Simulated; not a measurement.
H6N2Si···H2O···HF

Input file:

```
crystal:
  periodic: [false, false, false]
  atoms:
    - { symbol: Si, position_ang: [-0.579654, 0.184915, -1.175258] }
    - { symbol: O, position_ang: [0.889596, -1.705078, 0.754159] }
    - { symbol: H, position_ang: [-1.110698, 0.792961, -2.438301] }
    - { symbol: H, position_ang: [-1.405877, -1.017426, -0.862731] }
    - { symbol: "N", position_ang: [1.087653, 0.00359, -1.487591] }
    - { symbol: H, position_ang: [-0.057202, 0.652744, 2.310343] }
    - { symbol: "N", position_ang: [-0.848439, 1.265921, 0.234911] }
    - { symbol: H, position_ang: [0.864462, -1.212995, 1.590185] }
    - { symbol: F, position_ang: [0.261887, 0.252185, 3.076736] }
    - { symbol: H, position_ang: [0.086706, -2.246224, 0.777434] }
    - { symbol: H, position_ang: [1.613544, -0.632016, -0.902013] }
    - { symbol: H, position_ang: [1.416635, 0.058886, -2.443867] }
    - { symbol: H, position_ang: [-1.830638, 1.436822, 0.444492] }
    - { symbol: H, position_ang: [-0.387975, 2.165715, 0.121502] }
basis:
  gaussian: { orbitals: "6-31G*" }
hamiltonian:
  xc: r2scan
relax:
  f_tol: 0.03
  max_steps: 50
output:
  orbitals: {}
```

Run with:

```sh
dft run input.yaml --threads 2 --pin off --max-ram 3072MiB --backend cpu --events-out ev --progress --plain --runs-dir out
```

The fields are those of the run's last geometry, not of the input's.

Computed with RKS r2SCAN/6-31G*.

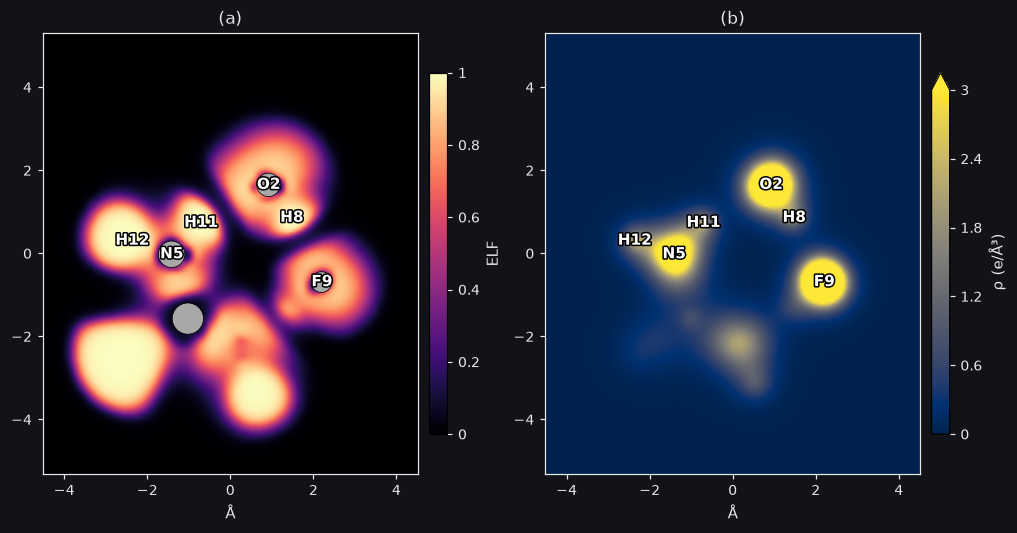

Figure 1. (a) electron localisation function; (b) electron density on the plane of atoms H11, N5 and H12. Grey discs cover the atomic cores in the ELF map.

Question: What do the fields say about this system?

Answer: The section cuts through O, N, H and F sites. O–H (0.99 Å): ρ is about 3.6 e/Å³ halfway; the ELF climbs to about 1 towards the hydrogen, as it does in any bond to H; an ordinary covalent bond to hydrogen. N–H (1.01 Å): ρ at the midpoint is about 2.7 e/Å³; the ELF climbs to about 1 towards the hydrogen (an ordinary covalent bond to hydrogen). The ELF also peaks beside F9 and O2, away from the bonds: lone-pair regions.

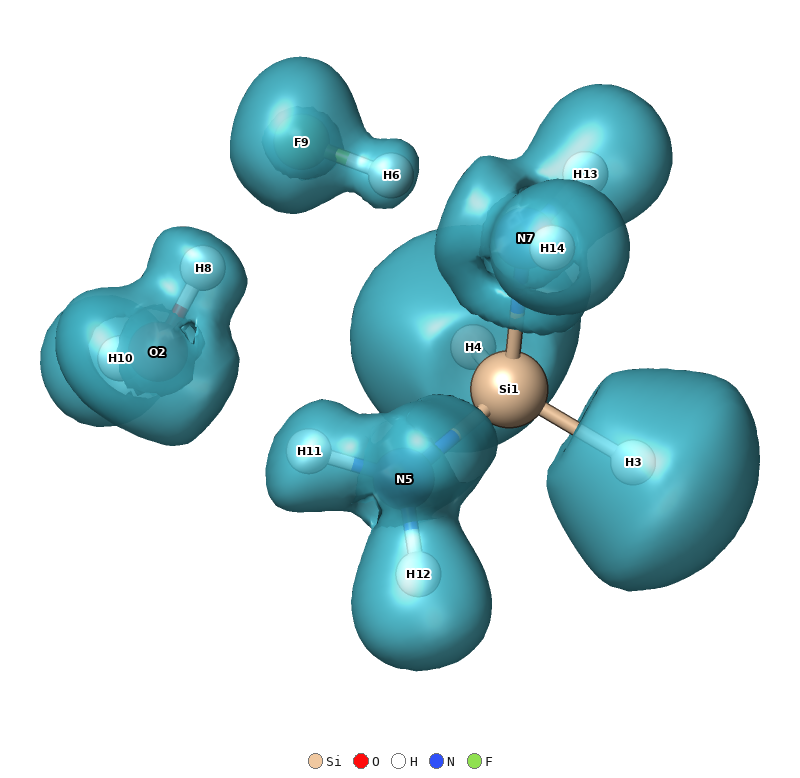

Figure 2. Isosurface of the electron localisation function at 0.75 (cyan), seen across its widest extent. Only the valence region is drawn (cores and ρ < 0.01 e/Å³ removed).

Question: What do the ELF domains correspond to?

Answer: The ELF exceeds this value in two regions around hydrogen nuclei, one joined region spread over several atoms (F, H), in which their bonds and any lone pairs are merged, two joined regions spread over several atoms (H, N), in which their bonds and any lone pairs are merged and one joined region spread over several atoms (H, O), in which their bonds and any lone pairs are merged. Along the contacts the grid gives the following. N7···H6 (1.54 Å): the ELF climbs to about 0.95 towards the hydrogen: by its geometry a hydrogen bond between the two molecules, with no shared pair. Si–N (1.70 Å): the ELF peaks at about 0.90 between the atoms (a polar covalent bond).

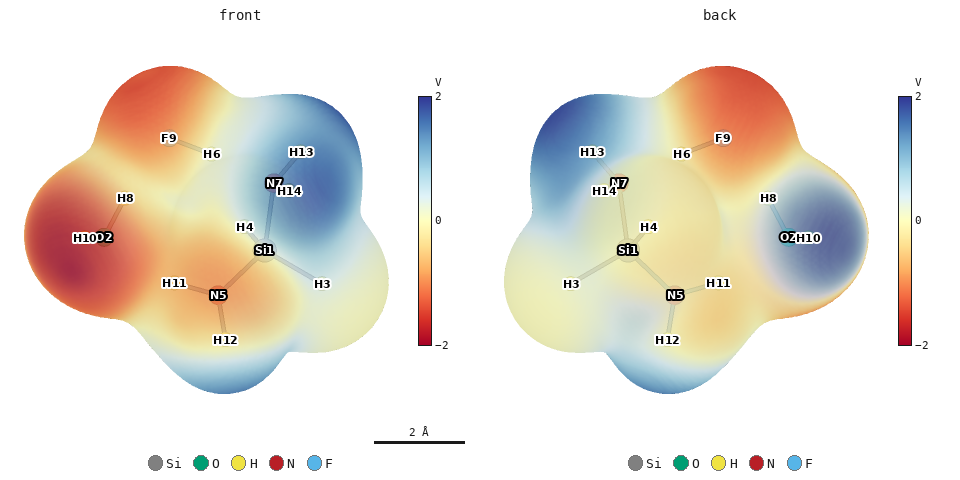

Figure 3. The molecular electrostatic potential painted on the density surface at 0.001 e/bohr³, seen from the front and from behind; the colour scale runs from red (negative) to blue (positive).

Question: Describe the electrostatic potential map.

Answer: The most negative region (about −1.8 V) lies over O2, the most positive (about +1.8 V) over H13. O2 is a likely acceptor of a hydrogen bond.

Timing: the r2SCAN/6-31G* relaxation behind this (14 atoms in its input) took 48 s of wall time on 2 threads of Intel Xeon 6975P-C (Granite Rapids), with a peak memory of 0.21 GiB. The host was shared, so the time is rough. The program was a development build.
